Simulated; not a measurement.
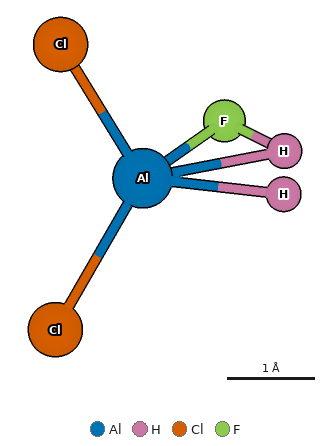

Figure 1. The input geometry (ball-and-stick view, seen at a tilt). Sticks mark near contacts.

# Molecular dynamics, with input and output: AlH$_{2}$Cl$_{2}$F (part 1 of 3)

- system: AlH$_{2}$Cl$_{2}$F
- method: RKS PBE0-D4/def2-SVP

It belongs to a series of runs on one base structure; here: dynamics from the highest image of the converged band.

Input file:
```yaml
crystal:
  periodic: [false, false, false]
  atoms:
    - { symbol: Al, position_ang: [0.017346, -0.207078, -0.018094] }
    - { symbol: H, position_ang: [0.015787, 0.08459, 1.63654] }
    - { symbol: Cl, position_ang: [1.8263, 0.159595, -0.991916] }
    - { symbol: Cl, position_ang: [-1.813056, 0.091346, -0.97649] }
    - { symbol: F, position_ang: [0.046503, -1.901953, 0.841542] }
    - { symbol: H, position_ang: [0.03492, -1.124998, 1.580418] }
basis:
  gaussian: { orbitals: def2-SVP }
hamiltonian:
  xc: pbe0
  dispersion: d4
md:
  timestep: 0.5
  n_steps: 200
  ensemble: nve
  temperature: 100.0
  initial_velocities: maxwell_boltzmann
  seed: 6346
```

Run as:
```bash
dft run input.yaml --threads 1 --pin off --max-ram 2048MiB --backend cpu --events-out ev --progress --plain --runs-dir out
```

Log:
```
Engine: dft, aarch64-unknown-linux-gnu
Functional definition: PBE0
  parameter a = 0.25
  parameter kappa = 0.804
  parameter beta = 0.06672455060314922
  exchange = (1 - a)*pbe_x(kappa = kappa, mu = beta*pi^2/3) + a*exact_x
  correlation = pbe_c(beta = beta)
765 factors; integrals over basis functions are off by at most 3.5e-4 eV
mean field evaluation 1: about -34368.4166 eV, gradient 2.5e1 eV
mean field evaluation 2: about -34367.6404 eV, gradient 3.5e1 eV
mean field evaluation 4: about -34369.5912 eV, gradient 8.2e-1 eV
mean field evaluation 8: about -34369.6028 eV, gradient 5.2e-3 eV
mean field -34369.60277813 eV, -1263.0596055429 hartree, gradient 2.3e-5 eV, S^2 0.000000; 0 other end points of the search recorded, 0 dependent functions left out
the calculation of the forces begins
reference -34369.60280443 eV, -1263.0596065093 hartree; 29, 29 occupied and 49, 49 virtual orbitals, 765 factors
md step     0: t =     0.00 fs  T =   100.0 K  F+E_penalty+E_count = -34369.71826042 eV  E_kin = 0.051704 eV  conserved = -34369.66655642 eV  (23 SCF iters)
these checks for a lower state are left out or cut short: starts, cluster_reference, orbital_swaps, neighbouring_geometries, increment
765 factors; integrals over basis functions are off by at most 3.5e-4 eV
mean field evaluation 16: about -34369.6025 eV, gradient 6.5e-4 eV
mean field -34369.60246976 eV, -1263.0595942104 hartree, gradient 2.3e-5 eV, S^2 0.000000; 0 other end points of the search recorded, 0 dependent functions left out
the calculation of the forces begins
reference -34369.60249606 eV, -1263.0595951771 hartree; 29, 29 occupied and 49, 49 virtual orbitals, 765 factors
md step     1: t =     0.50 fs  T =    99.5 K  F+E_penalty+E_count = -34369.71799663 eV  E_kin = 0.051442 eV  conserved = -34369.66655443 eV  (22 SCF iters)
[... from here on the SCF iterations and repeated set-up lines of each step are left out, up to the last step ...]
md step     2: t =     1.00 fs  T =    98.0 K  F+E_penalty+E_count = -34369.71720955 eV  E_kin = 0.050659 eV  conserved = -34369.66655055 eV  (22 SCF iters)
md step     3: t =     1.50 fs  T =    95.6 K  F+E_penalty+E_count = -34369.71595704 eV  E_kin = 0.049412 eV  conserved = -34369.66654525 eV  (22 SCF iters)
md step     4: t =     2.00 fs  T =    92.4 K  F+E_penalty+E_count = -34369.71432058 eV  E_kin = 0.047782 eV  conserved = -34369.66653901 eV  (22 SCF iters)
md step     5: t =     2.50 fs  T =    88.7 K  F+E_penalty+E_count = -34369.71239755 eV  E_kin = 0.045865 eV  conserved = -34369.66653245 eV  (23 SCF iters)
md step     6: t =     3.00 fs  T =    84.6 K  F+E_penalty+E_count = -34369.71029296 eV  E_kin = 0.043767 eV  conserved = -34369.66652573 eV  (23 SCF iters)
md step     7: t =     3.50 fs  T =    80.4 K  F+E_penalty+E_count = -34369.70811343 eV  E_kin = 0.041594 eV  conserved = -34369.66651934 eV  (23 SCF iters)
md step     8: t =     4.00 fs  T =    76.3 K  F+E_penalty+E_count = -34369.70596107 eV  E_kin = 0.039448 eV  conserved = -34369.66651348 eV  (23 SCF iters)
md step     9: t =     4.50 fs  T =    72.4 K  F+E_penalty+E_count = -34369.70392972 eV  E_kin = 0.037421 eV  conserved = -34369.66650833 eV  (22 SCF iters)
md step    10: t =     5.00 fs  T =    68.9 K  F+E_penalty+E_count = -34369.70210241 eV  E_kin = 0.035598 eV  conserved = -34369.66650391 eV  (23 SCF iters)
md step    11: t =     5.50 fs  T =    65.9 K  F+E_penalty+E_count = -34369.70055054 eV  E_kin = 0.034050 eV  conserved = -34369.66650025 eV  (23 SCF iters)
md step    12: t =     6.00 fs  T =    63.5 K  F+E_penalty+E_count = -34369.69933387 eV  E_kin = 0.032837 eV  conserved = -34369.66649727 eV  (23 SCF iters)
md step    13: t =     6.50 fs  T =    61.9 K  F+E_penalty+E_count = -34369.69850152 eV  E_kin = 0.032007 eV  conserved = -34369.66649489 eV  (23 SCF iters)
md step    14: t =     7.00 fs  T =    61.1 K  F+E_penalty+E_count = -34369.69809330 eV  E_kin = 0.031600 eV  conserved = -34369.66649302 eV  (22 SCF iters)
md step    15: t =     7.50 fs  T =    61.2 K  F+E_penalty+E_count = -34369.69814098 eV  E_kin = 0.031649 eV  conserved = -34369.66649161 eV  (23 SCF iters)
md step    16: t =     8.00 fs  T =    62.2 K  F+E_penalty+E_count = -34369.69866931 eV  E_kin = 0.032179 eV  conserved = -34369.66649061 eV  (23 SCF iters)
md step    17: t =     8.50 fs  T =    64.2 K  F+E_penalty+E_count = -34369.69969674 eV  E_kin = 0.033207 eV  conserved = -34369.66649002 eV  (23 SCF iters)
md step    18: t =     9.00 fs  T =    67.2 K  F+E_penalty+E_count = -34369.70123565 eV  E_kin = 0.034746 eV  conserved = -34369.66648978 eV  (23 SCF iters)
md step    19: t =     9.50 fs  T =    71.2 K  F+E_penalty+E_count = -34369.70329273 eV  E_kin = 0.036803 eV  conserved = -34369.66648995 eV  (23 SCF iters)
md step    20: t =    10.00 fs  T =    76.2 K  F+E_penalty+E_count = -34369.70586962 eV  E_kin = 0.039379 eV  conserved = -34369.66649085 eV  (25 SCF iters)
md step    21: t =    10.50 fs  T =    82.1 K  F+E_penalty+E_count = -34369.70896258 eV  E_kin = 0.042471 eV  conserved = -34369.66649147 eV  (22 SCF iters)
md step    22: t =    11.00 fs  T =    89.1 K  F+E_penalty+E_count = -34369.71256738 eV  E_kin = 0.046075 eV  conserved = -34369.66649200 eV  (23 SCF iters)
md step    23: t =    11.50 fs  T =    97.1 K  F+E_penalty+E_count = -34369.71668125 eV  E_kin = 0.050189 eV  conserved = -34369.66649214 eV  (23 SCF iters)
md step    24: t =    12.00 fs  T =   106.0 K  F+E_penalty+E_count = -34369.72130842 eV  E_kin = 0.054817 eV  conserved = -34369.66649133 eV  (23 SCF iters)
md step    25: t =    12.50 fs  T =   116.0 K  F+E_penalty+E_count = -34369.72646713 eV  E_kin = 0.059978 eV  conserved = -34369.66648934 eV  (29 SCF iters)
md step    26: t =    13.00 fs  T =   127.1 K  F+E_penalty+E_count = -34369.73219621 eV  E_kin = 0.065711 eV  conserved = -34369.66648565 eV  (29 SCF iters)
md step    27: t =    13.50 fs  T =   139.4 K  F+E_penalty+E_count = -34369.73856242 eV  E_kin = 0.072083 eV  conserved = -34369.66647989 eV  (28 SCF iters)
md step    28: t =    14.00 fs  T =   153.2 K  F+E_penalty+E_count = -34369.74566631 eV  E_kin = 0.079194 eV  conserved = -34369.66647185 eV  (28 SCF iters)
md step    29: t =    14.50 fs  T =   168.6 K  F+E_penalty+E_count = -34369.75364558 eV  E_kin = 0.087184 eV  conserved = -34369.66646161 eV  (28 SCF iters)
md step    30: t =    15.00 fs  T =   186.1 K  F+E_penalty+E_count = -34369.76267511 eV  E_kin = 0.096226 eV  conserved = -34369.66644946 eV  (28 SCF iters)
md step    31: t =    15.50 fs  T =   206.0 K  F+E_penalty+E_count = -34369.77296252 eV  E_kin = 0.106527 eV  conserved = -34369.66643586 eV  (28 SCF iters)
md step    32: t =    16.00 fs  T =   228.8 K  F+E_penalty+E_count = -34369.78474013 eV  E_kin = 0.118318 eV  conserved = -34369.66642221 eV  (28 SCF iters)
md step    33: t =    16.50 fs  T =   255.0 K  F+E_penalty+E_count = -34369.79825040 eV  E_kin = 0.131841 eV  conserved = -34369.66640946 eV  (28 SCF iters)
md step    34: t =    17.00 fs  T =   285.0 K  F+E_penalty+E_count = -34369.81373043 eV  E_kin = 0.147332 eV  conserved = -34369.66639887 eV  (28 SCF iters)
md step    35: t =    17.50 fs  T =   319.1 K  F+E_penalty+E_count = -34369.83139395 eV  E_kin = 0.165002 eV  conserved = -34369.66639160 eV  (28 SCF iters)
md step    36: t =    18.00 fs  T =   357.9 K  F+E_penalty+E_count = -34369.85141482 eV  E_kin = 0.185026 eV  conserved = -34369.66638846 eV  (28 SCF iters)
md step    37: t =    18.50 fs  T =   401.4 K  F+E_penalty+E_count = -34369.87391529 eV  E_kin = 0.207525 eV  conserved = -34369.66638992 eV  (28 SCF iters)
md step    38: t =    19.00 fs  T =   449.8 K  F+E_penalty+E_count = -34369.89896068 eV  E_kin = 0.232565 eV  conserved = -34369.66639531 eV  (28 SCF iters)
md step    39: t =    19.50 fs  T =   503.2 K  F+E_penalty+E_count = -34369.92656423 eV  E_kin = 0.260161 eV  conserved = -34369.66640371 eV  (25 SCF iters, 3 dispersion substeps)
md step    40: t =    20.00 fs  T =   561.4 K  F+E_penalty+E_count = -34369.95669682 eV  E_kin = 0.290282 eV  conserved = -34369.66641433 eV  (28 SCF iters, 3 dispersion substeps)
md step    41: t =    20.50 fs  T =   624.5 K  F+E_penalty+E_count = -34369.98929553 eV  E_kin = 0.322869 eV  conserved = -34369.66642697 eV  (28 SCF iters, 3 dispersion substeps)
md step    42: t =    21.00 fs  T =   692.0 K  F+E_penalty+E_count = -34370.02425968 eV  E_kin = 0.357817 eV  conserved = -34369.66644287 eV  (28 SCF iters, 3 dispersion substeps)
md step    43: t =    21.50 fs  T =   763.9 K  F+E_penalty+E_count = -34370.06142626 eV  E_kin = 0.394962 eV  conserved = -34369.66646436 eV  (28 SCF iters, 3 dispersion substeps)
md step    44: t =    22.00 fs  T =   839.5 K  F+E_penalty+E_count = -34370.10052934 eV  E_kin = 0.434035 eV  conserved = -34369.66649402 eV  (28 SCF iters, 3 dispersion substeps)
md step    45: t =    22.50 fs  T =   918.0 K  F+E_penalty+E_count = -34370.14116129 eV  E_kin = 0.474629 eV  conserved = -34369.66653259 eV  (28 SCF iters, 3 dispersion substeps)
md step    46: t =    23.00 fs  T =   998.3 K  F+E_penalty+E_count = -34370.18276396 eV  E_kin = 0.516186 eV  conserved = -34369.66657760 eV  (28 SCF iters, 3 dispersion substeps)
md step    47: t =    23.50 fs  T =  1079.3 K  F+E_penalty+E_count = -34370.22466814 eV  E_kin = 0.558044 eV  conserved = -34369.66662411 eV  (28 SCF iters, 3 dispersion substeps)
md step    48: t =    24.00 fs  T =  1159.5 K  F+E_penalty+E_count = -34370.26617382 eV  E_kin = 0.599507 eV  conserved = -34369.66666659 eV  (28 SCF iters, 3 dispersion substeps)
md step    49: t =    24.50 fs  T =  1237.7 K  F+E_penalty+E_count = -34370.30663969 eV  E_kin = 0.639938 eV  conserved = -34369.66670165 eV  (28 SCF iters, 3 dispersion substeps)
md step    50: t =    25.00 fs  T =  1312.9 K  F+E_penalty+E_count = -34370.34553941 eV  E_kin = 0.678810 eV  conserved = -34369.66672969 eV  (28 SCF iters, 3 dispersion substeps)
md step    51: t =    25.50 fs  T =  1384.2 K  F+E_penalty+E_count = -34370.38245867 eV  E_kin = 0.715704 eV  conserved = -34369.66675487 eV  (28 SCF iters, 3 dispersion substeps)
md step    52: t =    26.00 fs  T =  1451.1 K  F+E_penalty+E_count = -34370.41703621 eV  E_kin = 0.750254 eV  conserved = -34369.66678257 eV  (28 SCF iters, 3 dispersion substeps)
md step    53: t =    26.50 fs  T =  1512.6 K  F+E_penalty+E_count = -34370.44888348 eV  E_kin = 0.782067 eV  conserved = -34369.66681663 eV  (27 SCF iters, 3 dispersion substeps)
md step    54: t =    27.00 fs  T =  1567.9 K  F+E_penalty+E_count = -34370.47752704 eV  E_kin = 0.810671 eV  conserved = -34369.66685632 eV  (28 SCF iters, 3 dispersion substeps)
md step    55: t =    27.50 fs  T =  1616.0 K  F+E_penalty+E_count = -34370.50241410 eV  E_kin = 0.835517 eV  conserved = -34369.66689731 eV  (28 SCF iters, 3 dispersion substeps)
md step    56: t =    28.00 fs  T =  1655.7 K  F+E_penalty+E_count = -34370.52298437 eV  E_kin = 0.856053 eV  conserved = -34369.66693181 eV  (28 SCF iters, 3 dispersion substeps)
md step    57: t =    28.50 fs  T =  1686.2 K  F+E_penalty+E_count = -34370.53878581 eV  E_kin = 0.871833 eV  conserved = -34369.66695330 eV  (24 SCF iters, 3 dispersion substeps)
md step    58: t =    29.00 fs  T =  1707.0 K  F+E_penalty+E_count = -34370.54957088 eV  E_kin = 0.882611 eV  conserved = -34369.66695955 eV  (28 SCF iters, 3 dispersion substeps)
md step    59: t =    29.50 fs  T =  1718.2 K  F+E_penalty+E_count = -34370.55531561 eV  E_kin = 0.888360 eV  conserved = -34369.66695570 eV  (28 SCF iters, 3 dispersion substeps)
md step    60: t =    30.00 fs  T =  1719.8 K  F+E_penalty+E_count = -34370.55613688 eV  E_kin = 0.889187 eV  conserved = -34369.66694953 eV  (28 SCF iters, 3 dispersion substeps)
md step    61: t =    30.50 fs  T =  1712.1 K  F+E_penalty+E_count = -34370.55216664 eV  E_kin = 0.885221 eV  conserved = -34369.66694608 eV  (28 SCF iters, 3 dispersion substeps)
md step    62: t =    31.00 fs  T =  1695.3 K  F+E_penalty+E_count = -34370.54347927 eV  E_kin = 0.876537 eV  conserved = -34369.66694261 eV  (28 SCF iters, 3 dispersion substeps)
md step    63: t =    31.50 fs  T =  1669.5 K  F+E_penalty+E_count = -34370.53014497 eV  E_kin = 0.863215 eV  conserved = -34369.66692951 eV  (28 SCF iters, 3 dispersion substeps)
md step    64: t =    32.00 fs  T =  1635.3 K  F+E_penalty+E_count = -34370.51238823 eV  E_kin = 0.845492 eV  conserved = -34369.66689665 eV  (28 SCF iters, 3 dispersion substeps)
md step    65: t =    32.50 fs  T =  1593.5 K  F+E_penalty+E_count = -34370.49075099 eV  E_kin = 0.823911 eV  conserved = -34369.66683981 eV  (28 SCF iters, 3 dispersion substeps)
md step    66: t =    33.00 fs  T =  1546.1 K  F+E_penalty+E_count = -34370.46615848 eV  E_kin = 0.799395 eV  conserved = -34369.66676310 eV  (28 SCF iters, 3 dispersion substeps)
md step    67: t =    33.50 fs  T =  1495.4 K  F+E_penalty+E_count = -34370.43985012 eV  E_kin = 0.773173 eV  conserved = -34369.66667678 eV  (28 SCF iters, 3 dispersion substeps)
md step    68: t =    34.00 fs  T =  1444.0 K  F+E_penalty+E_count = -34370.41321332 eV  E_kin = 0.746621 eV  conserved = -34369.66659239 eV  (28 SCF iters, 3 dispersion substeps)
md step    69: t =    34.50 fs  T =  1394.6 K  F+E_penalty+E_count = -34370.38759858 eV  E_kin = 0.721081 eV  conserved = -34369.66651800 eV  (28 SCF iters, 3 dispersion substeps)
md step    70: t =    35.00 fs  T =  1349.5 K  F+E_penalty+E_count = -34370.36418908 eV  E_kin = 0.697733 eV  conserved = -34369.66645589 eV  (28 SCF iters, 3 dispersion substeps)
md step    71: t =    35.50 fs  T =  1310.5 K  F+E_penalty+E_count = -34370.34396237 eV  E_kin = 0.677559 eV  conserved = -34369.66640310 eV  (28 SCF iters, 3 dispersion substeps)
md step    72: t =    36.00 fs  T =  1279.2 K  F+E_penalty+E_count = -34370.32773461 eV  E_kin = 0.661380 eV  conserved = -34369.66635484 eV  (28 SCF iters, 3 dispersion substeps)
md step    73: t =    36.50 fs  T =  1257.0 K  F+E_penalty+E_count = -34370.31623426 eV  E_kin = 0.649925 eV  conserved = -34369.66630973 eV  (23 SCF iters, 3 dispersion substeps)
md step    74: t =    37.00 fs  T =  1245.3 K  F+E_penalty+E_count = -34370.31012836 eV  E_kin = 0.643856 eV  conserved = -34369.66627272 eV  (23 SCF iters, 3 dispersion substeps)
md step    75: t =    37.50 fs  T =  1245.0 K  F+E_penalty+E_count = -34370.30995012 eV  E_kin = 0.643696 eV  conserved = -34369.66625453 eV  (25 SCF iters, 3 dispersion substeps)
md step    76: t =    38.00 fs  T =  1256.5 K  F+E_penalty+E_count = -34370.31594181 eV  E_kin = 0.649676 eV  conserved = -34369.66626551 eV  (23 SCF iters, 3 dispersion substeps)
md step    77: t =    38.50 fs  T =  1279.6 K  F+E_penalty+E_count = -34370.32790342 eV  E_kin = 0.661595 eV  conserved = -34369.66630811 eV  (23 SCF iters, 3 dispersion substeps)
md step    78: t =    39.00 fs  T =  1312.8 K  F+E_penalty+E_count = -34370.34515683 eV  E_kin = 0.678782 eV  conserved = -34369.66637444 eV  (23 SCF iters, 3 dispersion substeps)
md step    79: t =    39.50 fs  T =  1354.3 K  F+E_penalty+E_count = -34370.36666644 eV  E_kin = 0.700217 eV  conserved = -34369.66644993 eV  (22 SCF iters, 3 dispersion substeps)
md step    80: t =    40.00 fs  T =  1401.7 K  F+E_penalty+E_count = -34370.39125621 eV  E_kin = 0.724735 eV  conserved = -34369.66652131 eV  (22 SCF iters, 3 dispersion substeps)
md step    81: t =    40.50 fs  T =  1452.9 K  F+E_penalty+E_count = -34370.41780513 eV  E_kin = 0.751222 eV  conserved = -34369.66658319 eV  (22 SCF iters, 3 dispersion substeps)
md step    82: t =    41.00 fs  T =  1506.1 K  F+E_penalty+E_count = -34370.44533009 eV  E_kin = 0.778693 eV  conserved = -34369.66663726 eV  (22 SCF iters, 3 dispersion substeps)
md step    83: t =    41.50 fs  T =  1559.4 K  F+E_penalty+E_count = -34370.47295335 eV  E_kin = 0.806264 eV  conserved = -34369.66668958 eV  (29 SCF iters, 3 dispersion substeps)
md step    84: t =    42.00 fs  T =  1611.2 K  F+E_penalty+E_count = -34370.49981082 eV  E_kin = 0.833066 eV  conserved = -34369.66674436 eV  (29 SCF iters, 3 dispersion substeps)
md step    85: t =    42.50 fs  T =  1659.8 K  F+E_penalty+E_count = -34370.52498615 eV  E_kin = 0.858186 eV  conserved = -34369.66680041 eV  (29 SCF iters, 3 dispersion substeps)
md step    86: t =    43.00 fs  T =  1703.3 K  F+E_penalty+E_count = -34370.54752743 eV  E_kin = 0.880676 eV  conserved = -34369.66685119 eV  (29 SCF iters, 3 dispersion substeps)
md step    87: t =    43.50 fs  T =  1740.0 K  F+E_penalty+E_count = -34370.56655386 eV  E_kin = 0.899667 eV  conserved = -34369.66688662 eV  (29 SCF iters, 3 dispersion substeps)
md step    88: t =    44.00 fs  T =  1768.7 K  F+E_penalty+E_count = -34370.58141337 eV  E_kin = 0.914514 eV  conserved = -34369.66689924 eV  (29 SCF iters, 3 dispersion substeps)
md step    89: t =    44.50 fs  T =  1788.9 K  F+E_penalty+E_count = -34370.59180627 eV  E_kin = 0.924918 eV  conserved = -34369.66688812 eV  (29 SCF iters, 3 dispersion substeps)
md step    90: t =    45.00 fs  T =  1800.5 K  F+E_penalty+E_count = -34370.59780014 eV  E_kin = 0.930938 eV  conserved = -34369.66686170 eV  (29 SCF iters, 3 dispersion substeps)
md step    91: t =    45.50 fs  T =  1804.3 K  F+E_penalty+E_count = -34370.59970819 eV  E_kin = 0.932875 eV  conserved = -34369.66683304 eV  (29 SCF iters, 3 dispersion substeps)
```

Timing: the PBE0-D4/def2-SVP dynamics run behind this (6 atoms in its input) took 9.9 min (wall time) on one thread of Arm Neoverse V1, with a peak memory of 0.17 GiB. The host was shared, and the program was a development build.
